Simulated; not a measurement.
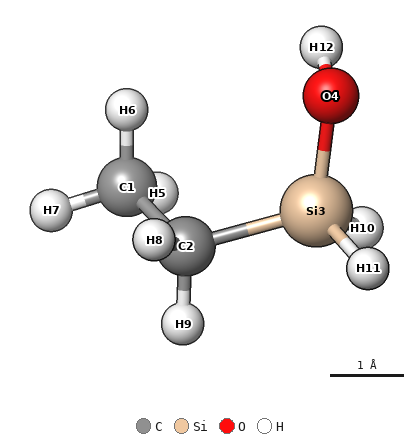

Figure 1. The input geometry (ball-and-stick view, seen at a tilt; atoms are numbered from 1 in the order of the input).

## Geometry relaxation of C2H8OSi (charge +1) (part 1 of 2)

C2H8OSi, charge +1, multiplicity 2, computed with wB97X-V/def2-SVP, UKS.

The geometry comes from this level: PBE0-D4/def2-TZVP. Figures and captions count atoms from 1; the log counts them from 0 in places.

The program's output
```
The last accepted step is kept in runs//last_step.txt (removed where the run ends without a failure and the disk answers)
Functional definition: wB97X-V
  name "wB97X-V"
  parameter omega = 0.3/bohr
  parameter cx = 0.167
  parameter cx1 = 0.603
  parameter cx2 = 1.194
  parameter css0 = 0.556
  parameter css1 = -0.257
  parameter cos0 = 1.219
  parameter cos1 = -1.850
  parameter b = 6.0
  parameter c = 0.01
  exchange = spin_sum(e_x_unif_sr(omega)*poly(b97_u_x, 1 - cx, cx1, cx2)) + cx*exact_x_sr(omega) + exact_x_lr(omega)
  correlation = spin_sum(e_c_pw_same_spin*poly(b97_u_same, css0, css1))
      + integral(e_c_pw_opposite_spin*poly(b97_u_opposite, cos0, cos1)) + vv10(b, c)
1078 factors; integrals over basis functions are off by at most 4.5e-4 eV
377 factors; integrals over basis functions are off by at most 3.8e-7 eV
mean field evaluation 1: about -12098.8763 eV, gradient 5.2e1 eV
mean field evaluation 2: about -12090.5337 eV, gradient 7.0e1 eV
mean field evaluation 4: about -12110.9513 eV, gradient 3.4e0 eV
mean field evaluation 8: about -12111.5119 eV, gradient 1.1e0 eV
mean field evaluation 16: about -12111.7868 eV, gradient 1.8e-2 eV
mean field evaluation 32: about -12111.6701 eV, gradient 1.7e0 eV
mean field -12111.78680511 eV, -445.0999554237 hartree, gradient 4.9e-5 eV, S^2 0.757989; 2 other end points of the search recorded, 0 dependent functions left out
the calculation of the forces begins
reference -12111.78680343 eV, -445.0999553620 hartree; 21, 20 occupied and 79, 80 virtual orbitals, 1078 factors
relax step   1: F+E_penalty+E_count = -12111.78680511 eV  Δ(F+E_penalty+E_count) = +0.000e0 eV  max|allowed force component| = 4.323e0 eV/Å  Δτ_max = 0.0000 Å  (62 SCF iters, accepted)
these checks for a lower state are left out or cut short: starts, cluster_reference, orbital_swaps, neighbouring_geometries, increment
1078 factors; integrals over basis functions are off by at most 4.6e-4 eV
377 factors; integrals over basis functions are off by at most 3.9e-7 eV
mean field -12112.34351577 eV, -445.1204141631 hartree, gradient 4.0e-5 eV, S^2 0.755375; 0 other end points of the search recorded, 0 dependent functions left out
the calculation of the forces begins
reference -12112.34351410 eV, -445.1204141018 hartree; 21, 20 occupied and 79, 80 virtual orbitals, 1078 factors
relax step   2: F+E_penalty+E_count = -12112.34351577 eV  Δ(F+E_penalty+E_count) = -5.567e-1 eV  max|allowed force component| = 2.566e0 eV/Å  Δτ_max = 0.1743 Å  (41 SCF iters, accepted)
these checks for a lower state are left out or cut short: starts, cluster_reference, orbital_swaps, neighbouring_geometries, increment
1078 factors; integrals over basis functions are off by at most 4.6e-4 eV
377 factors; integrals over basis functions are off by at most 4.0e-7 eV
mean field -12112.60663716 eV, -445.1300836960 hartree, gradient 1.9e-5 eV, S^2 0.754121; 0 other end points of the search recorded, 0 dependent functions left out
the calculation of the forces begins
reference -12112.60663549 eV, -445.1300836348 hartree; 21, 20 occupied and 79, 80 virtual orbitals, 1078 factors
relax step   3: F+E_penalty+E_count = -12112.60663716 eV  Δ(F+E_penalty+E_count) = -2.631e-1 eV  max|allowed force component| = 8.062e-1 eV/Å  Δτ_max = 0.1517 Å  (36 SCF iters, accepted)
these checks for a lower state are left out or cut short: starts, cluster_reference, orbital_swaps, neighbouring_geometries, increment
1078 factors; integrals over basis functions are off by at most 4.5e-4 eV
377 factors; integrals over basis functions are off by at most 3.9e-7 eV
mean field -12112.64396535 eV, -445.1314554817 hartree, gradient 3.4e-5 eV, S^2 0.753941; 0 other end points of the search recorded, 0 dependent functions left out
the calculation of the forces begins
reference -12112.64396369 eV, -445.1314554205 hartree; 21, 20 occupied and 79, 80 virtual orbitals, 1078 factors
relax step   4: F+E_penalty+E_count = -12112.64396535 eV  Δ(F+E_penalty+E_count) = -3.733e-2 eV  max|allowed force component| = 5.590e-1 eV/Å  Δτ_max = 0.0290 Å  (31 SCF iters, accepted)
these checks for a lower state are left out or cut short: starts, cluster_reference, orbital_swaps, neighbouring_geometries, increment
1078 factors; integrals over basis functions are off by at most 4.3e-4 eV
377 factors; integrals over basis functions are off by at most 4.0e-7 eV
mean field -12112.66438550 eV, -445.1322059083 hartree, gradient 1.6e-5 eV, S^2 0.753818; 0 other end points of the search recorded, 0 dependent functions left out
the calculation of the forces begins
reference -12112.66438384 eV, -445.1322058472 hartree; 21, 20 occupied and 79, 80 virtual orbitals, 1078 factors
relax step   5: F+E_penalty+E_count = -12112.66438550 eV  Δ(F+E_penalty+E_count) = -2.042e-2 eV  max|allowed force component| = 1.633e-1 eV/Å  Δτ_max = 0.0979 Å  (34 SCF iters, accepted)
these checks for a lower state are left out or cut short: starts, cluster_reference, orbital_swaps, neighbouring_geometries, increment
1078 factors; integrals over basis functions are off by at most 4.3e-4 eV
377 factors; integrals over basis functions are off by at most 4.1e-7 eV
mean field evaluation 64: about -12112.6630 eV, gradient 4.2e-2 eV
mean field -12112.66298307 eV, -445.1321543700 hartree, gradient 3.5e-5 eV, S^2 0.753883; 0 other end points of the search recorded, 0 dependent functions left out
the calculation of the forces begins
reference -12112.66298140 eV, -445.1321543085 hartree; 21, 20 occupied and 79, 80 virtual orbitals, 1078 factors
relax step   6: F+E_penalty+E_count = -12112.66298307 eV  Δ(F+E_penalty+E_count) = +1.402e-3 eV  max|allowed force component| = 1.594e-1 eV/Å  Δτ_max = 0.0519 Å  (30 SCF iters, rejected (line search))
these checks for a lower state are left out or cut short: starts, cluster_reference, orbital_swaps, neighbouring_geometries, increment
1078 factors; integrals over basis functions are off by at most 4.3e-4 eV
377 factors; integrals over basis functions are off by at most 4.1e-7 eV
mean field -12112.66625880 eV, -445.1322747508 hartree, gradient 3.6e-5 eV, S^2 0.753813; 0 other end points of the search recorded, 0 dependent functions left out
the calculation of the forces begins
reference -12112.66625713 eV, -445.1322746895 hartree; 21, 20 occupied and 79, 80 virtual orbitals, 1078 factors
relax step   7: F+E_penalty+E_count = -12112.66625880 eV  Δ(F+E_penalty+E_count) = -1.873e-3 eV  max|allowed force component| = 2.119e-2 eV/Å  Δτ_max = 0.0249 Å  (30 SCF iters, accepted)
these checks for a lower state are left out or cut short: starts, cluster_reference, orbital_swaps, neighbouring_geometries, increment
1078 factors; integrals over basis functions are off by at most 4.3e-4 eV
377 factors; integrals over basis functions are off by at most 4.1e-7 eV
mean field -12112.66635686 eV, -445.1322783545 hartree, gradient 9.1e-6 eV, S^2 0.753814; 0 other end points of the search recorded, 0 dependent functions left out
the calculation of the forces begins
reference -12112.66635519 eV, -445.1322782932 hartree; 21, 20 occupied and 79, 80 virtual orbitals, 1078 factors
relax step   8: F+E_penalty+E_count = -12112.66635686 eV  Δ(F+E_penalty+E_count) = -9.806e-5 eV  max|allowed force component| = 1.368e-2 eV/Å  Δτ_max = 0.0085 Å  (29 SCF iters, accepted)
these checks for a lower state are left out or cut short: starts, cluster_reference, orbital_swaps, neighbouring_geometries, increment
1078 factors; integrals over basis functions are off by at most 4.3e-4 eV
377 factors; integrals over basis functions are off by at most 4.1e-7 eV
mean field -12112.66639392 eV, -445.1322797163 hartree, gradient 6.3e-5 eV, S^2 0.753812; 0 other end points of the search recorded, 0 dependent functions left out
the calculation of the forces begins
reference -12112.66639225 eV, -445.1322796550 hartree; 21, 20 occupied and 79, 80 virtual orbitals, 1078 factors
relax step   9: F+E_penalty+E_count = -12112.66639392 eV  Δ(F+E_penalty+E_count) = -3.706e-5 eV  max|allowed force component| = 6.698e-3 eV/Å  Δτ_max = 0.0021 Å  (24 SCF iters, accepted)
1078 factors; integrals over basis functions are off by at most 4.3e-4 eV
377 factors; integrals over basis functions are off by at most 4.1e-7 eV
mean field evaluation 96: about -12112.6664 eV, gradient 2.5e-3 eV
```

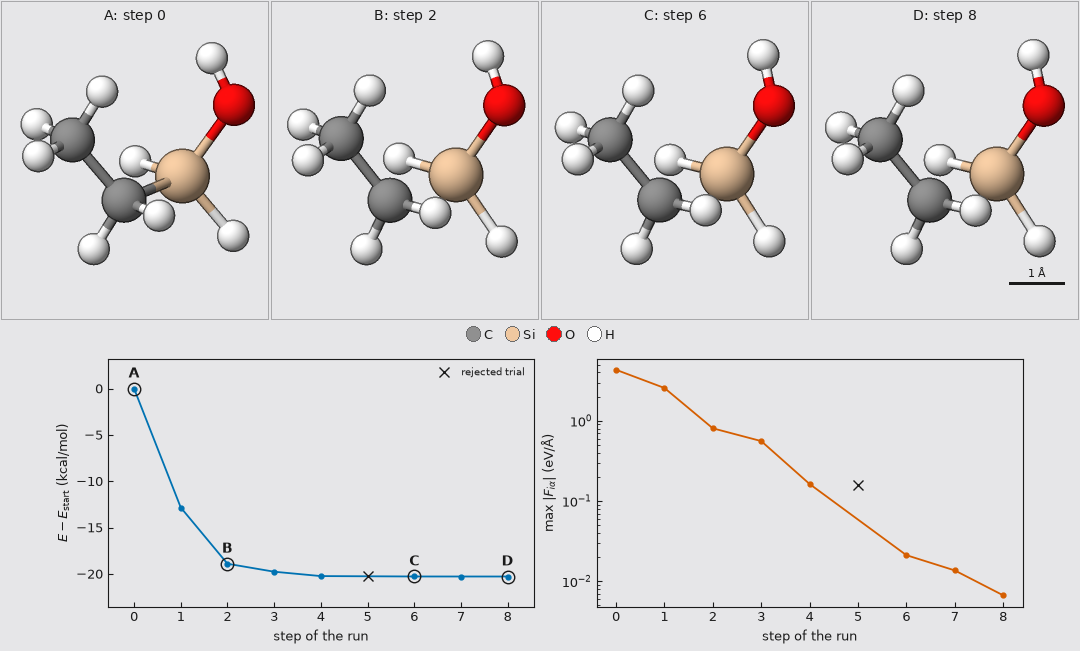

Figure 2. Frames of the relaxation (ball-and-stick view, seen at a tilt) above the curves, on which the letters mark them (the first geometry is step 0 here and step 1 in the log).

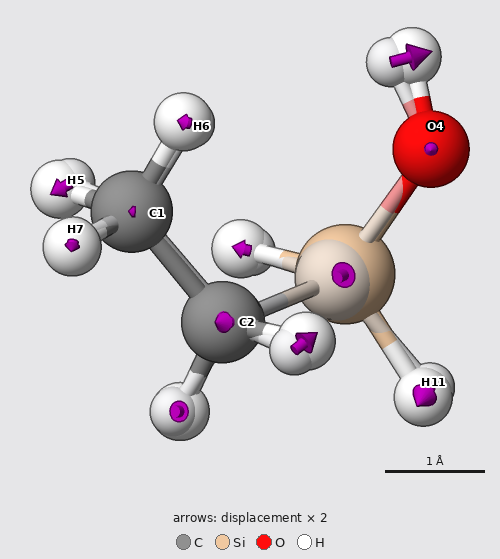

Figure 3. Start (faint) and end (solid) with the displacements as pink arrows, magnified 2 times (ball-and-stick view, seen at a tilt). The two geometries are laid on each other by the best rigid fit. After 8 geometry steps the energy has fallen by 20.3 kcal/mol. The largest force component goes from 4.3 to 0.0067 eV/Å. The line search rejected the trial step at point 5 (counted from 0) and went back. H12 moves most after the best rigid fit: 0.22 Å. By element the largest moves are H 0.22 Å, Si 0.18 Å, C 0.12 Å, O 0.05 Å. Among the contacts that change: C2–Si3 1.868 → 2.170 Å, C1–C2 1.526 → 1.480 Å, Si3–O4 1.653 → 1.616 Å, C1–H7 1.093 → 1.117 Å. Among the angles that change: H10–Si3–H11 109.7° → 121.3°, Si3–O4–H12 117.6° → 126.8°, H8–C2–H9 106.1° → 114.8°. (Atoms are counted from 1 in the order of the input.)

```
mean field -12112.66639392 eV, -445.1322797163 hartree, gradient 6.3e-5 eV, S^2 0.753812; 1 other end points of the search recorded, 0 dependent functions left out
the calculation of the forces begins
reference -12112.66639225 eV, -445.1322796550 hartree; 21, 20 occupied and 79, 80 virtual orbitals, 1078 factors
Total energy: -12112.66639225 eV, -445.1322796550 hartree
Atom 0 at    -1.487608    -0.338978    -0.149489 Å, force    -0.005339     0.000212    -0.004606 eV/Å
Atom 1 at    -0.309831    -0.627386     0.698978 Å, force     0.002049     0.002028     0.006698 eV/Å
Atom 2 at     1.498533     0.185274    -0.182936 Å, force    -0.002128    -0.000936     0.000562 eV/Å
Atom 3 at     1.226585     1.778677    -0.189153 Å, force    -0.000478    -0.001891    -0.001012 eV/Å
Atom 4 at    -1.445968    -0.808413    -1.144936 Å, force     0.000659     0.000209     0.001026 eV/Å
Atom 5 at    -1.726011     0.733194    -0.218114 Å, force     0.001259    -0.000196     0.000736 eV/Å
Atom 6 at    -2.350106    -0.813963     0.377061 Å, force     0.001993     0.000473    -0.000157 eV/Å
Atom 7 at    -0.205328    -0.076437     1.649430 Å, force     0.000870    -0.000661    -0.002260 eV/Å
Atom 8 at     0.080725    -1.661156     0.717790 Å, force     0.000687    -0.002216    -0.000765 eV/Å
Atom 9 at     1.475830    -0.518157    -1.482980 Å, force     0.000779     0.000923     0.000248 eV/Å
Atom 10 at     2.427835    -0.214281     0.886250 Å, force     0.000105    -0.001342     0.000889 eV/Å
Atom 11 at     0.892445     2.306426    -0.928001 Å, force    -0.000457     0.003396    -0.001358 eV/Å
Dipole moment:    -0.129306    -0.267690    -0.156161 e Å
```

The run behind this (12 atoms in its input) took 3.5 min (wall time) on one thread of Arm Neoverse V1. The command was `dft run run.yaml --threads 1 --pin off --max-ram 3480MiB --events-out events.jsonl --progress --plain --runs-dir runs`. The host was shared, so the time is rough. The program was a development build.
